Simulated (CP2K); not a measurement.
# SiHF3 (SMILES F[SiH](F)F) at PBE/def2-SVPD

Aim: the vertical ionisation energy of SiHF3 at PBE/def2-SVPD, from 2 runs. 

The results are computed with CP2K 2026.2.

5 further runs of the same task are left out: 5 that didn't finish.

## Step 1: The structure to begin with

The species is SiHF3 (5 atoms), meant as a singlet with charge 0. SMILES: `F[SiH](F)F`. The coordinates come from a PBE0-D4/def2-TZVP relaxation.

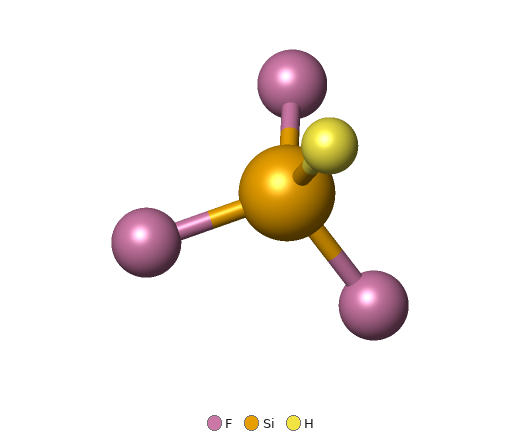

Viewed from a chosen angle; fluorine pink, silicon amber, hydrogen yellow.

## Step 2: The energy at PBE/def2-SVPD

File calc.inp:

```
&GLOBAL
  PROJECT calc
  RUN_TYPE ENERGY
  PRINT_LEVEL MEDIUM
&END
&FORCE_EVAL
  METHOD Quickstep
  &DFT
    BASIS_SET_FILE_NAME ./def2_svpd.basis
    POTENTIAL_FILE_NAME POTENTIAL
    CHARGE 0
    MULTIPLICITY 1
    &QS
      METHOD GAPW
      EPS_DEFAULT 1.0E-10
    &END
    &MGRID
      CUTOFF 280
      REL_CUTOFF 50
      NGRIDS 4
    &END
    &POISSON
      PERIODIC NONE
      POISSON_SOLVER MULTIPOLE
    &END
    &SCF
      SCF_GUESS ATOMIC
      EPS_SCF 1.0E-06
      MAX_SCF 50
      &OT ON
        MINIMIZER DIIS
        PRECONDITIONER FULL_ALL
      &END
      &OUTER_SCF
        EPS_SCF 1.0E-06
        MAX_SCF 8
      &END
    &END
    &XC
      &XC_FUNCTIONAL
        &GGA_X_PBE
        &END
        &GGA_C_PBE
        &END
      &END
    &END
    &PRINT
      &MOMENTS
        PERIODIC F
        REFERENCE COM
        MAX_MOMENT 1
      &END
      &MO_CUBES
        NLUMO 5
        NHOMO -1
        WRITE_CUBE F
      &END
      &LOWDIN ON
      &END
      &HIRSHFELD OFF
      &END
    &END
  &END
  &SUBSYS
    &CELL
      ABC [angstrom] 10.7 11.1 10.9
      PERIODIC NONE
    &END
    &COORD
      UNIT bohr
      F     -0.8448966    -0.1553355     2.8181486
      Si     0.0769119     0.0032125    -0.0034015
      F     -1.1283555     2.4214951    -1.2419280
      F     -0.9371152    -2.3872910    -1.4497979
      H      2.8334554     0.1179189    -0.1230212
    &END
    &TOPOLOGY
      &CENTER_COORDINATES
      &END
    &END
    &KIND F
      BASIS_SET def2-SVPD
      POTENTIAL ALL
      LEBEDEV_GRID 194
      RADIAL_GRID 100
    &END
    &KIND Si
      BASIS_SET def2-SVPD
      POTENTIAL ALL
      LEBEDEV_GRID 194
      RADIAL_GRID 100
    &END
    &KIND H
      BASIS_SET def2-SVPD
      POTENTIAL ALL
      LEBEDEV_GRID 194
      RADIAL_GRID 100
    &END
  &END
&END
```

Run with:

```console
$ OMP_NUM_THREADS=1 cp2k.psmp calc.inp > calc.out
```

Output:

```text
CP2K| version string:                                       CP2K version 2026.2
[...]
 GLOBAL| Method name                                                        CP2K
[...]
 GLOBAL| Run type                                                         ENERGY
[...]
 DFT| Spin restricted Kohn-Sham (RKS) calculation                            RKS
 DFT| Multiplicity                                                             1
[...]
 DFT| Charge                                                                   0
[...]
 FUNCTIONAL| GGA_X_PBE:
[...]
 FUNCTIONAL| GGA_C_PBE:
[...]
 QS| Method:                                                                GAPW
[...]
 QS| Density cutoff [a.u.]:                                                140.0
[...]
 QS| Relative density cutoff [a.u.]:                                        25.0
[...]
                             - Atoms:                                          5
[...]
                             - Spherical basis functions:                    101
[...]
 Number of electrons:                                                         42
[...]
     1 OT DIIS     0.15E+00    1.0     0.21899719      -576.5961956526 -5.77E+02
[...]
    31 OT DIIS     0.15E+00    1.1     0.00000079      -589.0663686012 -1.03E-09
  *** SCF run converged in    31 steps ***
[...]
  Overlap energy of the core charge distribution:               0.00000023985402
  Self energy of the core charge distribution:               -440.76105025799143
  Core Hamiltonian energy:                                   -174.97921810867595
  Hartree energy:                                              84.91256957806576
  Exchange-correlation energy:                                -14.59368944471968
[...]
                     Mulliken Population Analysis
 #  Atom  Element  Kind  Atomic population                           Net charge
       1     F        1          9.543858                             -0.543858
       2     Si       2         12.338462                              1.661538
       3     F        1          9.543829                             -0.543829
       4     F        1          9.543823                             -0.543823
       5     H        3          1.030028                             -0.030028
 # Total charge                             42.000000                 -0.000000
[...]
  Dipole moment [Debye]
    X=  0.1336085E+01 Y=  0.5559820E-01 Z= -0.5796865E-01  Total=      1.3384972
[...]
 WARNING : did not converge in ot_eigensolver
 number of iterations          299  exceeded maximum
 current gradient / target gradient   1.5239996275511671E-004  /    1.0000000000000001E-005
[...]
 HOMO - LUMO gap [eV] :    9.467151
 ENERGY| Total FORCE_EVAL ( QS ) energy [hartree]           -589.066368601182262
[...]
```

Wall time 35 s (1 thread of Arm Neoverse V2, shared host); peak memory 0.72 GiB.

## Step 3: The doublet cation

File molecule.xyz:

```xyz
5

F     -0.447100    -0.082200     1.491300
Si     0.040700     0.001700    -0.001800
F     -0.597100     1.281400    -0.657200
F     -0.495900    -1.263300    -0.767200
H      1.499400     0.062400    -0.065100
```

File qs.inp:

```
&GLOBAL
  PROJECT_NAME qs
  RUN_TYPE ENERGY
  PRINT_LEVEL MEDIUM
&END GLOBAL

&FORCE_EVAL
  METHOD QS
  &DFT
    BASIS_SET_FILE_NAME ./def2_svpd.basis
    POTENTIAL_FILE_NAME POTENTIAL
    CHARGE 1
    MULTIPLICITY 2
    UKS T
    &QS
      METHOD GAPW
      EPS_DEFAULT 1.0E-10
    &END QS
    &MGRID
      CUTOFF 280
      REL_CUTOFF 50
      NGRIDS 4
    &END MGRID
    &POISSON
      PERIODIC NONE
      POISSON_SOLVER MULTIPOLE
    &END POISSON
    &SCF
      SCF_GUESS ATOMIC
      EPS_SCF 1.0E-06
      MAX_SCF 40
      &OT
        MINIMIZER DIIS
        PRECONDITIONER FULL_ALL
      &END OT
      &OUTER_SCF
        EPS_SCF 1.0E-06
        MAX_SCF 10
      &END OUTER_SCF
    &END SCF
    &XC
      &XC_FUNCTIONAL
        &GGA_X_PBE
        &END GGA_X_PBE
        &GGA_C_PBE
        &END GGA_C_PBE
      &END XC_FUNCTIONAL
    &END XC
    &PRINT
      &MOMENTS
        PERIODIC F
        REFERENCE COM
        MAX_MOMENT 1
      &END MOMENTS
      &MO_CUBES
        NLUMO 3
        NHOMO -1
        WRITE_CUBE F
      &END MO_CUBES
      &LOWDIN ON
      &END LOWDIN
      &HIRSHFELD OFF
      &END HIRSHFELD
    &END PRINT
  &END DFT
  &SUBSYS
    &CELL
      ABC 10.7 11.1 10.9
      PERIODIC NONE
    &END CELL
    &TOPOLOGY
      COORD_FILE_NAME molecule.xyz
      COORD_FILE_FORMAT XYZ
      &CENTER_COORDINATES
      &END CENTER_COORDINATES
    &END TOPOLOGY
    &KIND F
      BASIS_SET def2-SVPD
      POTENTIAL ALL
      LEBEDEV_GRID 194
      RADIAL_GRID 100
    &END KIND
    &KIND Si
      BASIS_SET def2-SVPD
      POTENTIAL ALL
      LEBEDEV_GRID 194
      RADIAL_GRID 100
    &END KIND
    &KIND H
      BASIS_SET def2-SVPD
      POTENTIAL ALL
      LEBEDEV_GRID 194
      RADIAL_GRID 100
    &END KIND
  &END SUBSYS
&END FORCE_EVAL
```

Run with:

```console
$ OMP_NUM_THREADS=1 cp2k.psmp -i qs.inp -o qs.out
```

Output:

```text
CP2K| version string:                                       CP2K version 2026.2
[...]
 GLOBAL| Method name                                                        CP2K
[...]
 GLOBAL| Run type                                                         ENERGY
[...]
 DFT| Spin unrestricted (spin-polarized) Kohn-Sham calculation               UKS
 DFT| Multiplicity                                                             2
[...]
 DFT| Charge                                                                   1
[...]
 FUNCTIONAL| GGA_X_PBE:
[...]
 FUNCTIONAL| GGA_C_PBE:
[...]
 QS| Method:                                                                GAPW
[...]
 QS| Density cutoff [a.u.]:                                                140.0
[...]
 QS| Relative density cutoff [a.u.]:                                        25.0
[...]
                             - Atoms:                                          5
[...]
                             - Spherical basis functions:                    101
[...]
 Number of electrons:                                                         21
[...]
     1 OT DIIS     0.15E+00    1.8     0.11479268      -575.2218909544 -5.75E+02
[...]
    23 OT DIIS     0.15E+00    1.9     0.00000058      -588.5679797236 -2.81E-09
  *** SCF run converged in    23 steps ***
[...]
  Overlap energy of the core charge distribution:               0.00000023985410
  Self energy of the core charge distribution:               -440.76105025799143
  Core Hamiltonian energy:                                   -175.47126722091235
  Hartree energy:                                              85.64013995419090
  Exchange-correlation energy:                                -14.23726516877296
[...]
                     Mulliken Population Analysis
 #  Atom  Element  Kind  Atomic population (alpha,beta) Net charge  Spin moment
       1     F        1         4.781186     4.603104    -0.384290     0.178083
       2     Si       2         6.058322     5.943049     1.998628     0.115273
       3     F        1         4.781054     4.603344    -0.384398     0.177710
       4     F        1         4.781060     4.603273    -0.384333     0.177787
       5     H        3         0.598377     0.247230     0.154394     0.351147
 # Total charge and spin       21.000000    20.000000     1.000000     1.000000
[...]
  Dipole moment [Debye]
    X=  0.3789014E+01 Y=  0.1573901E+00 Z= -0.1629674E+00  Total=      3.7957815
[...]
 WARNING : did not converge in ot_eigensolver
 number of iterations          299  exceeded maximum
 current gradient / target gradient   1.0079769358526868E-004  /    1.0000000000000001E-005
[...]
 WARNING : did not converge in ot_eigensolver
 number of iterations          299  exceeded maximum
 current gradient / target gradient   5.4619979857998573E-005  /    1.0000000000000001E-005
[...]
 HOMO - LUMO gap [eV] :    0.257815
 ENERGY| Total FORCE_EVAL ( QS ) energy [hartree]           -588.567979723587086
[...]
```

Run time: 2.1 min. Hardware: 1 thread of Arm Neoverse V2, shared host; peak memory 0.89 GiB.

## Step 4: Results

Level: PBE/def2-SVPD.

| quantity | value |
| --- | --- |
| singlet SiHF3: total energy | -589.06637 Eh |
| singlet SiHF3: dipole moment | 1.34 D |
| singlet SiHF3: HOMO energy | -9.67 eV |
| singlet SiHF3: LUMO energy | -0.20 eV |
| singlet SiHF3: HOMO–LUMO gap | 9.47 eV |
| doublet cation: total energy | -588.56798 Eh |
| doublet cation: HOMO energy (highest over α and β) | -17.63 eV |
| doublet cation: LUMO energy (lowest over α and β) | -17.37 eV |
| doublet cation: ⟨S²⟩ | 0.753 |
| vertical ionisation energy (to the doublet cation) | 13.562 eV |

In words: The vertical ionisation energy comes to 13.56 eV (313 kcal/mol). −ε(HOMO) before ionisation, 9.67 eV, is 3.89 eV below this ionisation energy.
